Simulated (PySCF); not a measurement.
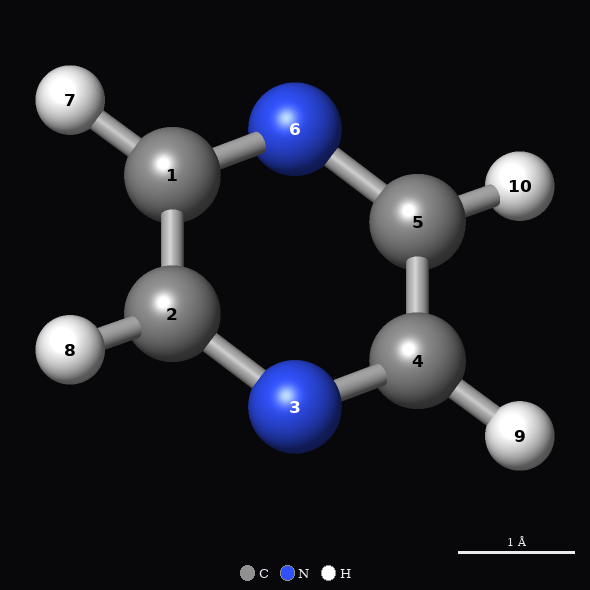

The atoms are numbered. Computed geometry: PBE0-D3(BJ)/def2-SVP optimisation. No frequency run is at hand to confirm it as a minimum.

Which atoms are bonded, and how long are the bonds?

```json
{"bond": "C1–C2", "length (Å)": "1.397", "order": "aromatic"}
{"bond": "C1–N6", "length (Å)": "1.330", "order": "aromatic"}
{"bond": "C1–H7", "length (Å)": "1.096", "order": "single"}
{"bond": "C2–N3", "length (Å)": "1.329", "order": "aromatic"}
{"bond": "C2–H8", "length (Å)": "1.096", "order": "single"}
{"bond": "N3–C4", "length (Å)": "1.329", "order": "aromatic"}
{"bond": "C4–C5", "length (Å)": "1.397", "order": "aromatic"}
{"bond": "C4–H9", "length (Å)": "1.096", "order": "single"}
{"bond": "C5–N6", "length (Å)": "1.329", "order": "aromatic"}
{"bond": "C5–H10", "length (Å)": "1.096", "order": "single"}
```

The PBE0-D3(BJ)/def2-SVP geometry optimisation behind this (10 atoms in its input) took 17 s of wall time on one thread of AMD EPYC 9R45, with a peak memory of 0.42 GiB. The host was shared, so the time is rough.
